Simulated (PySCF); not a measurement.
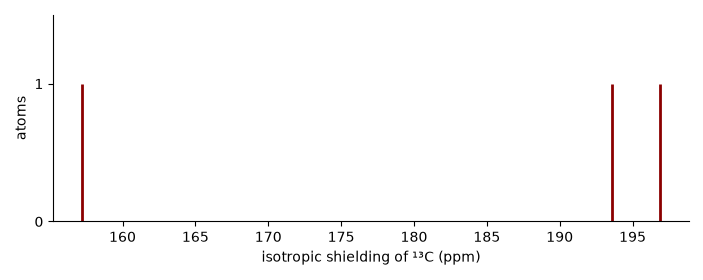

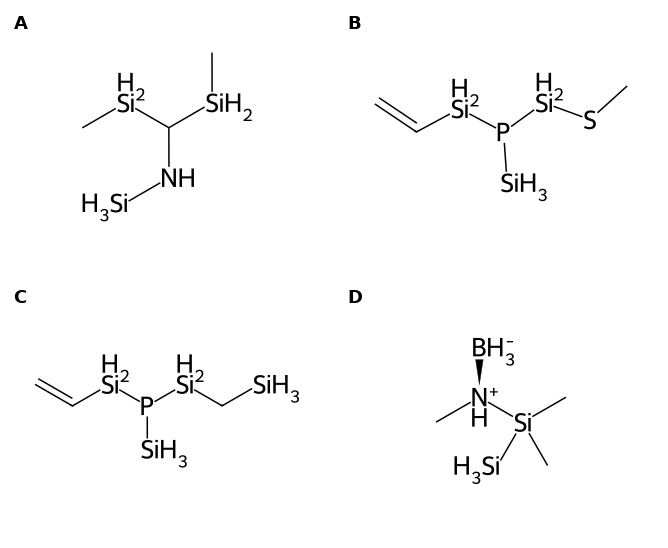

The sticks are computed shieldings of one of the molecules, for one fixed geometry (GFN2-xTB) with near-equal lines merged to their mean. Low shielding means a high chemical shift. Method: GIAO PBE0/pcSseg-1 NMR shielding, non-relativistic, gas phase (PySCF 2.14.0).

Match the spectrum to a structure.

A, `C[SiH2]C(N[SiH3])[SiH2]C`. Its 3 C atoms give lines at 157.2, 193.6, 196.9 ppm.

The geometry is semi-empirical. Around B, P, Si such bond lengths and angles can be off by a tenth of an ångström or more and by several degrees, and values that hang on the shape move with them.

Timing: 4 timed runs behind this (PBE0/pcSseg-1 NMR shielding; inputs of 21 to 23 atoms) took 47 to 72 s of wall time each, on one thread of Arm Neoverse N1 or Arm Neoverse V2. The hosts were shared with other jobs, which can slow a run.
